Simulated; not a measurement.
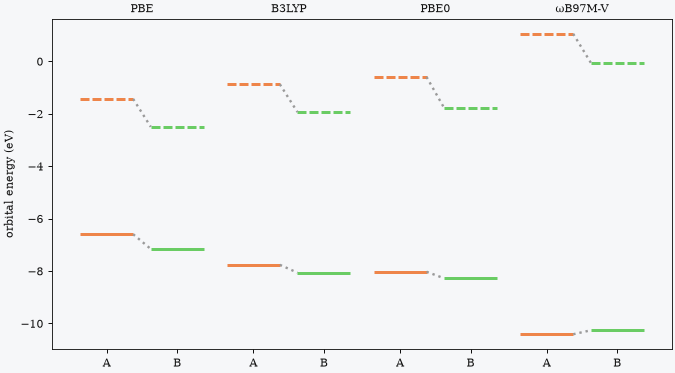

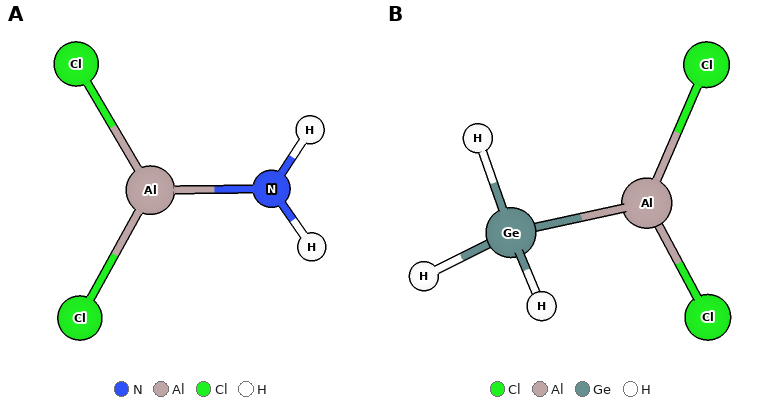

One change: A, AlNH₂Cl₂ (SMILES [NH2][Al]([Cl])[Cl]), becomes B, AlGeH₃Cl₂ (SMILES [Cl][Al]([Cl])[GeH3]). NH₂ on Al is replaced by GeH₃. HOMO (solid) and LUMO (dashed) computed in def2-TZVPP at PBE0-D4/def2-TZVP geometries, both minima by their frequencies, gas phase. Empty levels above zero depend strongly on the basis.

What does the change do to HOMO and LUMO?

PBE: the HOMO falls by 0.56 eV, the LUMO falls by 1.06 eV, and the separation goes from 5.16 to 4.66 eV. B3LYP: the HOMO falls by 0.30 eV, the LUMO falls by 1.06 eV, and the separation goes from 6.89 to 6.13 eV. PBE0: the HOMO falls by 0.25 eV, the LUMO falls by 1.18 eV, and the separation goes from 7.43 to 6.50 eV. ωB97M-V: the HOMO rises by 0.15 eV, the LUMO falls by 1.10 eV, and the separation goes from 11.46 to 10.21 eV.

Do the functionals agree on the effect?

Not on every direction; the HOMO shift lies between −0.56 and 0.15 eV and the LUMO shift between −1.18 and −1.06 eV, while the separations themselves differ by up to 6.3 eV between functionals.
